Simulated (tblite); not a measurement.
```xyz
15
charge 0, multiplicity 1
C    -1.5816   -0.4261    0.7983
C    -1.5694    0.3871   -0.4959
B    -0.2112    0.4563   -1.2734
Ge    1.4532   -0.4818   -0.6329
B     2.3401    0.4778    0.9101
F     1.9604    0.1978    2.1362
H    -2.5647   -0.4096    1.2660
H    -0.8612   -0.0240    1.5091
H    -1.3178   -1.4625    0.5943
H    -2.3339   -0.0140   -1.1724
H    -1.9129    1.4060   -0.2809
H    -0.1717    1.1364   -2.2269
H     2.4474   -0.6723   -1.7453
H     1.1857   -1.9049   -0.2320
H     3.1332    1.3417    0.8237
```

Describe the molecule in this file.

The molecule is C2H9B2FGe. Its SMILES string is `CC[BH][GeH2][BH]F`. Among its groups: B–H bond. This geometry has C1 symmetry. Coordination: 2 C tetrahedral; 2 B trigonal planar; 1 Ge tetrahedral.

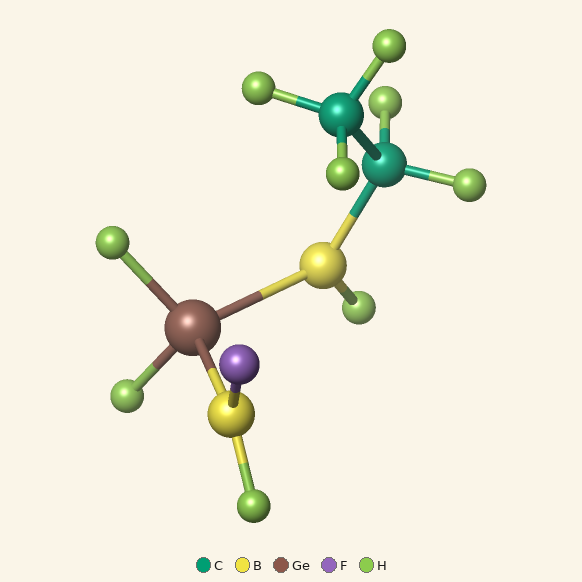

Simulated data, not a measurement (program: tblite).

Timing: the GFN2-xTB harmonic vibrations run behind this (15 atoms in its input) took 0.65 s (wall time) on one thread of Arm Neoverse N1, with a peak memory of 0.18 GiB. The host was shared with other jobs.
